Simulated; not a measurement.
C4H8O2: single-point calculation

- system: C4H8O2 (1,3-dioxane)
- method: B3LYP/6-31G*, RKS

The geometry comes from this level: PBE0-D4/def2-TZVP.

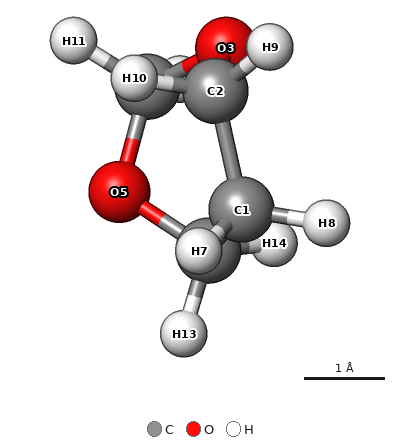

*The structure as given in the input (ball-and-stick view, seen at an oblique angle; atoms are numbered from 1 in the order of the input).*

The input:
```yaml
crystal:
  periodic: [false, false, false]
  atoms:
    - {symbol: C, position_ang: [0.060400, 1.228640, 0.317060]}
    - {symbol: C, position_ang: [-0.651140, 0.640970, -0.900610]}
    - {symbol: O, position_ang: [0.042140, -0.514640, -1.332870]}
    - {symbol: C, position_ang: [-0.076310, -1.551910, -0.400450]}
    - {symbol: O, position_ang: [-0.120960, -1.087780, 0.919380]}
    - {symbol: C, position_ang: [0.685800, 0.063530, 1.082380]}
    - {symbol: H, position_ang: [-0.655940, 1.769700, 0.940910]}
    - {symbol: H, position_ang: [0.838050, 1.935200, 0.015200]}
    - {symbol: H, position_ang: [-0.662310, 1.330640, -1.744760]}
    - {symbol: H, position_ang: [-1.690430, 0.386110, -0.655670]}
    - {symbol: H, position_ang: [-1.006190, -2.118260, -0.548170]}
    - {symbol: H, position_ang: [0.793780, -2.201970, -0.566610]}
    - {symbol: H, position_ang: [0.740390, 0.255580, 2.154050]}
    - {symbol: H, position_ang: [1.702720, -0.135820, 0.720160]}
basis:
  gaussian:
    orbitals: 6-31G_st_-spherical.json
hamiltonian:
  xc: {name: B3LYP}
accuracy: high
output: {orbitals: {seedname: orbitals}}
```

Machine: 1 thread of Arm Neoverse V1, 24 GiB of memory available, shared host.

Run as:
```bash
dft run input.yaml --threads 1 --pin off --max-ram 3480MiB --events-out events.jsonl --progress --plain --runs-dir runs
```

Log:
```
Functional definition: B3LYP
  name "B3LYP"
  parameter a0 = 0.2
  parameter ax = 0.72
  parameter ac = 0.81
  exchange = (1 - a0 - ax)*slater_x + ax*b88_x + a0*exact_x
  correlation = (1 - ac)*vwn_rpa_c + ac*lyp_c
2557 factors; integrals over basis functions are off by at most 3.6e-9 eV
mean field evaluation 1: about -8365.4834 eV, gradient 5.2e1 eV
mean field evaluation 2: about -8363.1864 eV, gradient 6.3e1 eV
mean field evaluation 4: about -8371.2832 eV, gradient 2.6e0 eV
mean field evaluation 8: about -8371.6507 eV, gradient 1.9e-1 eV
mean field evaluation 16: about -8371.6508 eV, gradient 1.8e-5 eV
mean field -8371.65075706 eV, -307.6524908134 hartree, gradient 1.6e-8 eV, S^2 0.000000; 0 other end points of the search recorded, 0 dependent functions left out
reference -8371.65079351 eV, -307.6524921530 hartree; 24, 24 occupied and 76, 76 virtual orbitals, 2557 factors
Total energy: -8371.65079351 eV, -307.6524921530 hartree
```

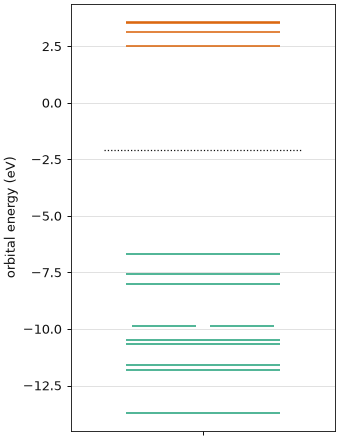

*Orbital energies near the frontier; the dotted line parts filled from empty levels, and levels within 0.02 eV of each other stand side by side.*

Highest filled −6.69 eV, lowest empty 2.52 eV, 9.21 eV apart.

Summary:

```json
{"quantity": "outcome", "value": "converged"}
{"quantity": "total energy", "value": "−307.652492 hartree"}
{"quantity": "basis functions", "value": "100"}
{"quantity": "SCF solution under orbital rotations", "value": "stable"}
{"quantity": "HOMO", "value": "−6.69 eV"}
{"quantity": "LUMO", "value": "2.52 eV"}
{"quantity": "wall time", "value": "14 s"}
{"quantity": "peak memory", "value": "0.41 GiB"}
```
